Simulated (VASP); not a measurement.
# GaN (F-43m) under uniaxial stress along [111], part 2 of 2

Wanted: the response of GaN to uniaxial stress along [111], as a table, with a fit that predicts a row left out.

VASP 6.6.1, plane waves and PAW; the level of theory is named at each step.

So far. Step 5 (Band edges, r2SCAN with spin-orbit coupling): The run ends at a pressure of 5.73 GPa, with forces up to 0.0045 eV/Å.

**6. All members**

Runs beyond LDA use the data sets made with LDA; this shifts their levels slightly, and their total energies have another zero (at TB-mBJ, which has no energy functional, they mean nothing).

The other members went through these steps as far as the tables show, with the same cutoff and, step by step, the same mesh; 36 runs are not shown. The session took 14 core hours (wall time by ranks) on a shared machine.

| strain along the axis (%) | strain across the axis (%) | stress along the axis, tension positive (GPa) | energy above the unstrained row (meV/atom) | gap on the mesh, LDA (eV) |
| --- | --- | --- | --- | --- |
| -2.000 | 0.393 | -7.661 | 5.498 | 1.895 |
| -1.500 | 0.291 | -5.743 | 3.114 | 1.909 |
| -1.000 | 0.192 | -3.844 | 1.419 | 1.922 |
| -0.500 | 0.095 | -1.922 | 0.380 | 1.932 |
| 0 | 0.000 | -0.010 | 0.000 | 1.940 |
| 0.500 | -0.090 | 1.895 | 0.291 | 1.905 |
| 1.000 | -0.180 | 3.775 | 1.234 | 1.868 |
| 1.500 | -0.263 | 5.645 | 2.810 | 1.828 |
| 2.000 | -0.349 | 7.506 | 5.035 | 1.787 |

Slopes at zero strain, from cubics through all rows: strain ratio -0.185, stress over strain 381 GPa.

Band edges at TB-mBJ with spin-orbit coupling, counted from the valence-band top at Γ, spin-orbit pairs averaged, with one row partly withheld:

```csv
strain along the axis (%),gap (eV),conduction band at Γ (eV),Δ or X valley along z (eV),Δ or X valley along x (eV),L valley along [111] (eV),L valley along [-111] (eV),second valence level below the top (eV),third valence level below the top (eV)
-2.000,3.000,3.000,4.519,4.519,5.973,6.249,0.146,0.149
-1.500,3.013,3.013,4.550,4.550,6.031,6.238,0.109,0.112
-1.000,3.025,3.025,4.578,4.578,6.089,6.227,0.072,0.075
-0.500,3.034,3.034,4.604,4.604,6.145,6.214,0.035,0.039
0,3.039,3.039,4.626,4.626,6.199,6.199,0.000,0.005
0.500,3.007,3.007,4.611,4.611,6.216,6.148,0.004,0.039
1.000,2.973,2.973,4.594,4.594,?,6.096,0.004,0.076
1.500,2.936,2.936,4.575,4.575,6.248,6.042,0.004,0.113
2.000,2.897,2.897,4.554,4.554,6.263,5.989,0.004,0.149
```

Conduction masses, in electron masses:

```csv
strain along the axis (%),"conduction mass at Γ, along the axis","conduction mass at Γ, across it"
-2.000,0.250,0.233
-1.500,0.249,0.235
-1.000,0.245,0.235
-0.500,0.241,0.236
0,0.235,0.235
0.500,0.233,0.237
1.000,0.226,0.237
1.500,0.223,0.238
2.000,0.217,0.237
```

Band edges at r2SCAN with spin-orbit coupling, counted from the valence-band top at Γ, spin-orbit pairs averaged:

| strain along the axis (%) | gap (eV) | conduction band at Γ (eV) | Δ or X valley along z (eV) | Δ or X valley along x (eV) | L valley along [111] (eV) | L valley along [-111] (eV) | second valence level below the top (eV) | third valence level below the top (eV) |
| --- | --- | --- | --- | --- | --- | --- | --- | --- |
| -2.000 | 2.282 | 2.282 | 3.654 | 3.654 | 5.113 | 5.428 | 0.162 | 0.167 |
| -1.500 | 2.296 | 2.296 | 3.688 | 3.688 | 5.179 | 5.416 | 0.121 | 0.127 |
| -1.000 | 2.308 | 2.308 | 3.720 | 3.720 | 5.246 | 5.403 | 0.079 | 0.085 |
| -0.500 | 2.317 | 2.317 | 3.749 | 3.749 | 5.310 | 5.389 | 0.038 | 0.045 |
| 0 | 2.322 | 2.323 | 3.774 | 3.774 | 5.372 | 5.372 | 0.000 | 0.009 |
| 0.500 | 2.286 | 2.287 | 3.758 | 3.758 | 5.394 | 5.316 | 0.006 | 0.044 |
| 1.000 | 2.248 | 2.248 | 3.740 | 3.740 | 5.415 | 5.258 | 0.006 | 0.086 |
| 1.500 | 2.207 | 2.207 | 3.720 | 3.720 | 5.434 | 5.200 | 0.006 | 0.126 |
| 2.000 | 2.165 | 2.166 | 3.699 | 3.699 | 5.454 | 5.143 | 0.007 | 0.166 |

Conduction masses, in electron masses:

| strain along the axis (%) | conduction mass at Γ, along the axis | conduction mass at Γ, across it |
| --- | --- | --- |
| -2.000 | 0.197 | 0.181 |
| -1.500 | 0.193 | 0.182 |
| -1.000 | 0.189 | 0.182 |
| -0.500 | 0.185 | 0.181 |
| 0 | 0.181 | 0.181 |
| 0.500 | 0.177 | 0.181 |
| 1.000 | 0.174 | 0.181 |
| 1.500 | 0.170 | 0.181 |
| 2.000 | 0.166 | 0.180 |

**7. A fit to the known rows**

The quantity to fit is the splitting of the L valleys ([111] less [-111]) at TB-mBJ with spin-orbit coupling: -0.276, -0.207, -0.138, -0.069, 0.000, 0.068, 0.206, 0.275 eV in the rows shown.

A least-squares parabola through the 8 rows shown, with d the strain along the axis less the strain across it, in %: E = 3.56e-4 d² + 0.1162 d − 6.31e-5 (eV), r.m.s. residual 1.7e-4 eV.

At d = 1.18 this predicts 0.1376 eV.

**8. Checking the prediction**

The calculation gives 0.1376 eV, so the prediction is right to the last digit shown.

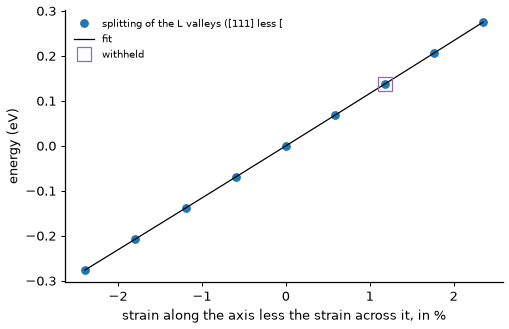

The rows, the fit and the withheld row.

The splitting is Ξu times 8/9 of d, with d as a fraction, so the linear term gives Ξu = 13.1 eV.

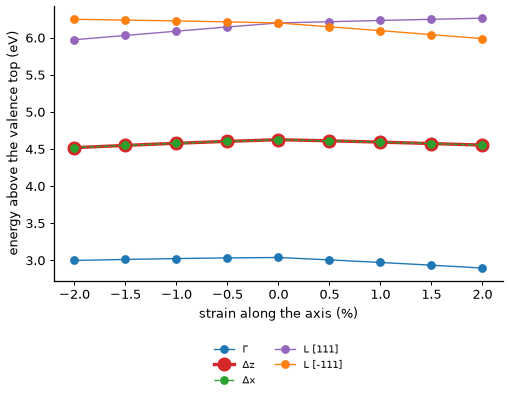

Conduction valleys at TB-mBJ with spin-orbit coupling.

**9. Results**

```json
{
  "Poisson ratio": "0.185",
  "Young's modulus along the axis": "381 GPa",
  "gap of the unstrained cell, TB-mBJ with spin-orbit coupling": "3.04 eV",
  "gap of the unstrained cell, r2SCAN with spin-orbit coupling": "2.32 eV",
  "shear deformation potential Ξu of the L valleys": "13.1 eV",
  "error of the predicted row": "0.0 meV"
}
```

What this shows: As a check, the curvature of the energy gives 380 GPa for the same modulus (energy per volume = E/2 × strain²), 0 % from the slope of the stress. The energy also has a linear term worth 0.12 GPa that the stress column lacks, a mark of the finite basis. At TB-mBJ with spin-orbit coupling the lowest conduction valley is Γ throughout, and the gap runs between 2.90 and 3.04 eV. At r2SCAN with spin-orbit coupling the lowest conduction valley is Γ throughout, and the gap runs between 2.16 and 2.32 eV. Hole masses are left out throughout, since the top bands are degenerate or cross in many series; of conduction masses, those of the Γ, L and (for Si and Ge under (001) strain) Δ valleys are kept where they change by under an eighth between rows. TB-mBJ is a potential fitted for gaps; it has no energy functional, so its total energies and forces mean nothing, and its bands tend to come out too narrow. r2SCAN opens gaps somewhat over GGA but leaves them below measured values as a rule. Δ or X levels are the lowest on their line, refined by a parabola unless they lie at X; the gap is read from all points sampled and can differ from the lowest valley by some meV, or by tens of meV where strain moves the valence top off Γ. Temperature, zero-point motion and excitons are left out.

Measured cost of this study's runs, whether or not they are used above (VASP, GaN, 2 atoms, cutoff 600 eV), on shared hosts:

| run | level | k-mesh | hardware | runs | wall time |
| --- | --- | --- | --- | --- | --- |
| cell relaxation | LDA | 11×11×11 | 12 MPI ranks of Intel Xeon Platinum 8375C at 2.90GHz (Ice Lake) | 2 | 6.8 to 14 s each |
| relaxation of atoms | LDA | 11×11×11 | 3 MPI ranks of Intel Xeon Platinum 8375C at 2.90GHz (Ice Lake) | 20 | 12 to 66 s each |
| SCF and bands | TB-mBJ, spin-orbit | 9×9×9 | 3 MPI ranks of Intel Xeon Platinum 8375C at 2.90GHz (Ice Lake) | 9 | 6.1 to 16 min each |
| SCF and bands | r2SCAN, spin-orbit | 9×9×9 | 3 MPI ranks of Intel Xeon Platinum 8375C at 2.90GHz (Ice Lake) | 9 | 6.6 to 18 min each |

[Lines on the potential files, build, host, timing and source positions are cut from VASP's logs without a mark.]

[Logs are printed without paths, hosts, clocks, repeated set-up lines and the standing remarks that a program may print on its own settings, such as how far it seeks lower states.]

[Hosts, paths, dates, database ids (printed as entryN), source tags and the programs' standing remarks are cut or masked in the printed files.]

[In band tables of VASP the shares of atoms and orbitals are scaled to a sum of 1 inside the atoms' spheres.]
